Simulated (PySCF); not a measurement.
C9H17NSi (SMILES C=C[Si](C=C)(C=C)N(C)CC)

```xyz
28

Si    0.4868    0.2131    0.0705
C     0.4613    0.2386    1.9426
C     1.5664    0.3638    2.6870
H    -0.5036    0.1945    2.4670
H     2.5611    0.4306    2.2311
H     1.5330    0.4091    3.7818
C     2.2480    0.1506   -0.5668
C     2.8832    1.1980   -1.1061
H     2.7907   -0.8015   -0.4823
H     2.3891    2.1707   -1.2154
H     3.9198    1.1375   -1.4587
C    -0.3123    1.7957   -0.5567
C    -0.5494    2.8703    0.2056
H    -0.6153    1.8415   -1.6128
H    -0.2702    2.8911    1.2660
H    -1.0287    3.7764   -0.1843
N    -0.3395   -1.2154   -0.4943
C    -0.3410   -1.5029   -1.9074
C    -1.3718   -1.8783    0.2738
C    -2.7725   -1.2984    0.1074
H    -0.2746   -2.5924   -2.0882
H    -1.2411   -1.1368   -2.4413
H     0.5334   -1.0396   -2.3923
H    -1.3808   -2.9501   -0.0041
H    -1.0907   -1.8517    1.3392
H    -3.5090   -1.8659    0.6978
H    -2.8028   -0.2482    0.4394
H    -3.0992   -1.3234   -0.9437
```

Geometry: PBE0-D3(BJ)/def2-SVP.

Theory: PBE0/pcSseg-1, SCF density, gas phase, non-relativistic in PySCF.

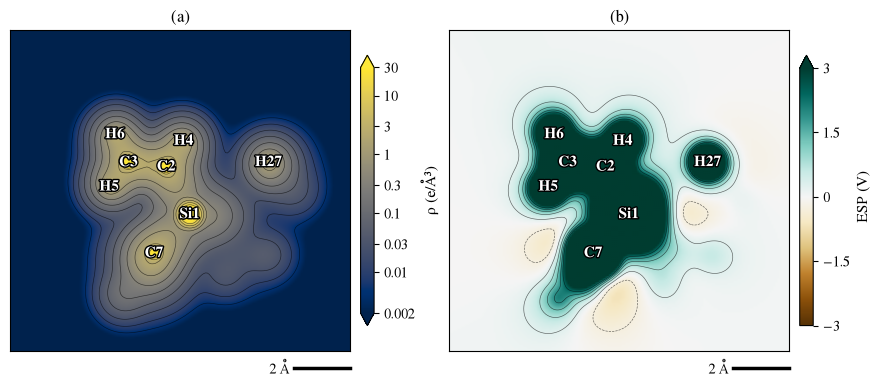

Figure 1. (a) total electron density; (b) molecular electrostatic potential on the plane of atoms C2, C3 and H6.

Q: Describe what can be read from this map.

A: The section cuts through Si, C and H sites.
C–C (1.34 Å): ρ at the midpoint is about 2.2 e/Å³.
C–Si (1.87 Å): ρ is about 0.96 e/Å³ halfway.
C–H (1.10 Å): ρ is about 2 e/Å³ halfway.
In this plane, outside the dense part of the molecule, the potential is most negative (−0.7 V) near C8, which lies off the plane.

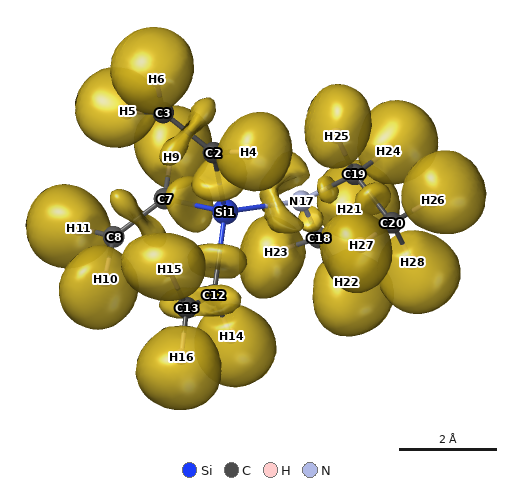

Figure 2. Isosurface of the electron localisation function at 0.85 (yellow), seen from one side. Core shells and regions of very low density are left out.

Q: What do the ELF domains correspond to?

A: The ELF exceeds this value in four regions between bonded C–C atoms (shared pairs), two regions between bonded C–N atoms (shared pairs), three regions between bonded C–Si atoms (shared pairs), 17 regions around hydrogen nuclei and one region on N in which the atom's valence shell and bonds are merged. Along the contacts the grid gives the following. C–C (1.34 Å): the ELF peaks at about 0.90 between the atoms; a short, multiple covalent bond. C–N (1.44 Å): the ELF peaks at about 0.90 between the atoms: a covalent bond.

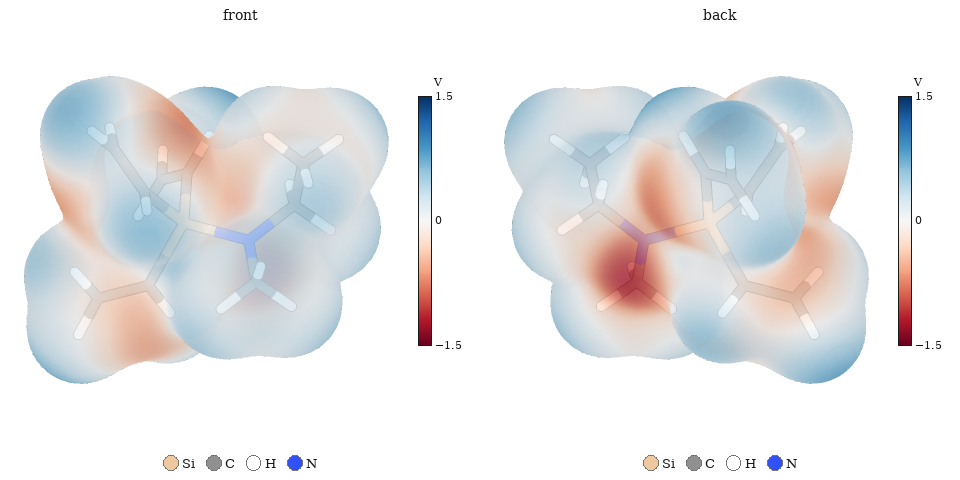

Figure 3. The molecular electrostatic potential painted on the density surface at 0.002 e/bohr³, seen from the front and from behind; red is negative and blue positive.

Q: Describe the electrostatic potential map.

A: The most negative region (about −1.0 V, or −23 kcal/mol for a unit charge) lies over N17, the most positive (about +0.7 V, or +16 kcal/mol for a unit charge) over H4, H6, H11 and H16. N17 is a likely acceptor of a hydrogen bond.

Timing: the PBE0/pcSseg-1 NMR shielding run behind this (28 atoms in its input) took 38 s of wall time on 2 threads of AMD EPYC 9R45, with a peak memory of 2.2 GiB. The host was shared, so the time is rough.
